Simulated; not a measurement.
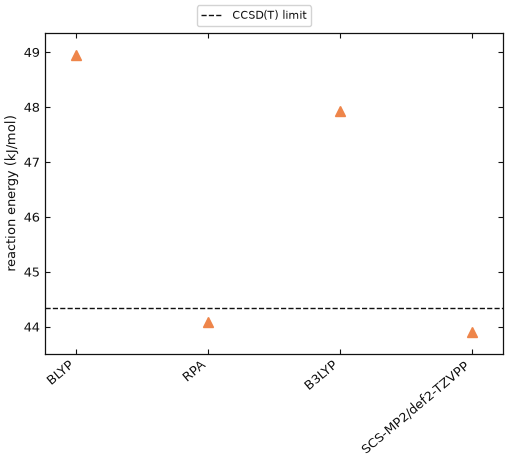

Electronic reaction energy of C₂H₆F₂Si (CC[SiH](F)F) + H₂O (O) → C₂H₇FOSi (CC[SiH](O)F) + HF (F) (SMILES in brackets) at several levels (functionals in def2-TZVPP unless a basis is named), isolated molecules at PBE0-D4 triple-zeta geometries, minima by their frequencies, no zero-point or thermal terms. The line is frozen-core CCSD(T) at the basis limit (MP2 extrapolated from triple and quadruple zeta, plus CCSD(T) less MP2 in a smaller set). RPA holds a correlation term that converges slowly with the basis, so part of the distance to the limit is basis error. The distance of SCS-MP2/def2-TZVPP to the limit includes basis error.

Question: What do zero-point energy and temperature add?

Answer: Zero-point change −2.3 kJ/mol; at 298.15 K and 1 bar the CCSD(T) limit plus thermal terms gives an enthalpy of reaction of 42.4 and a free energy of 44.3 kJ/mol (harmonic PBE0-D4 modes, ideal gas).

Question: Which level comes closest to the line (CCSD(T) limit), and which misses most?

Answer: Closest RPA (44.1 kJ/mol), against 44.3 kJ/mol; farthest BLYP (48.9 kJ/mol).

Known limits of this run: one conformer of each flexible molecule.
